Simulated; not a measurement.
**C4H12Br2N2Ti (TiBr2(NMe2)2): density, localisation and related maps**

Input file:

```
crystal:
  periodic: [false, false, false]
  atoms:
    - {symbol: Ti, position_ang: [1.107813, 0.001881, 0.506119]}
    - {symbol: Br, position_ang: [1.549860, 0.258856, 2.835121]}
    - {symbol: Br, position_ang: [3.101777, -0.003966, -0.821920]}
    - {symbol: N, position_ang: [0.061580, 1.417230, -0.037379]}
    - {symbol: C, position_ang: [0.723065, 2.693494, 0.108583]}
    - {symbol: C, position_ang: [-1.276771, 1.486108, -0.554402]}
    - {symbol: H, position_ang: [0.827619, 3.206096, -0.865838]}
    - {symbol: H, position_ang: [1.739014, 2.563983, 0.518843]}
    - {symbol: H, position_ang: [0.169728, 3.356002, 0.799771]}
    - {symbol: H, position_ang: [-1.715752, 0.481643, -0.621364]}
    - {symbol: H, position_ang: [-1.924719, 2.099556, 0.100292]}
    - {symbol: H, position_ang: [-1.297418, 1.945800, -1.561196]}
    - {symbol: N, position_ang: [0.086126, -1.495332, 0.189782]}
    - {symbol: C, position_ang: [-0.555227, -2.369142, 1.140433]}
    - {symbol: C, position_ang: [-0.070741, -1.876545, -1.195809]}
    - {symbol: H, position_ang: [-1.646606, -2.410952, 0.965135]}
    - {symbol: H, position_ang: [-0.383029, -2.015839, 2.166445]}
    - {symbol: H, position_ang: [-0.163337, -3.400106, 1.059482]}
    - {symbol: H, position_ang: [0.434477, -1.156346, -1.858973]}
    - {symbol: H, position_ang: [0.371340, -2.870682, -1.391875]}
    - {symbol: H, position_ang: [-1.138800, -1.911748, -1.481229]}
basis:
  gaussian: {orbitals: def2-TZVP, initial_orbitals: start.molden}
hamiltonian: {xc: pbe0, dispersion: d4}
scf: {omitted_lower_state_checks: [starts]}
output: {orbitals: {seedname: orbitals}}
```

Launched as:

```sh
dft run in.yaml --threads 4 --pin off --events-out ev --progress --plain --max-ram 6963MiB
```

Geometry: PBE0-D4/def2-SVP.

These are results of an electronic-structure code, RKS PBE0-D4/def2-TZVP, not measurements.

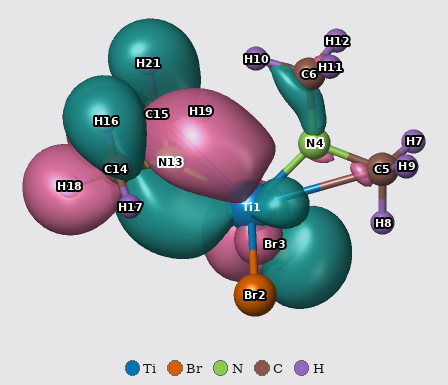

Figure 1. The HOMO−1 at ±0.06 Å⁻³ᐟ² (teal and pink are the two phases), seen across its widest extent.

**Describe this orbital and give its energy.**

By Hirshfeld shares it lies mainly on N13 (about 45 %), Ti1 (about 15 %), Br3 (about 10 %), C14 (about 5 %) and C15 (about 5 %). Its energy is −7.25 eV.

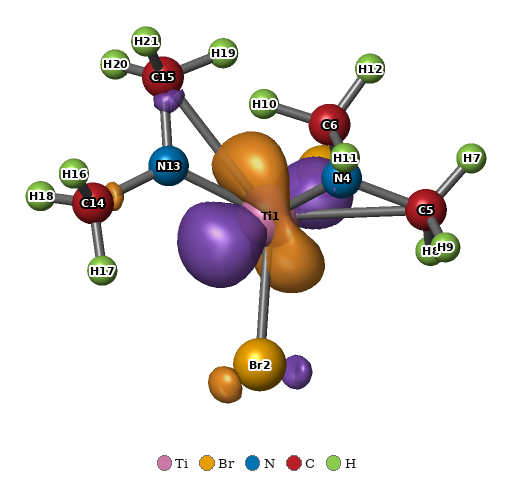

Figure 2. The LUMO at ±0.15 Å⁻³ᐟ² (orange and purple are the two phases), seen at a tilt.

**Describe this orbital and give its energy.**

By Hirshfeld shares it lies mainly on Ti1 (about 75 %) and Br2 (about 10 %). Its energy is −2.07 eV.

Timing: the PBE0-D4/def2-TZVP single point behind this (21 atoms in its input) needed 32 s of wall time on 4 threads of Arm Neoverse V1. The host was shared, so the time is rough. The program was a development build.
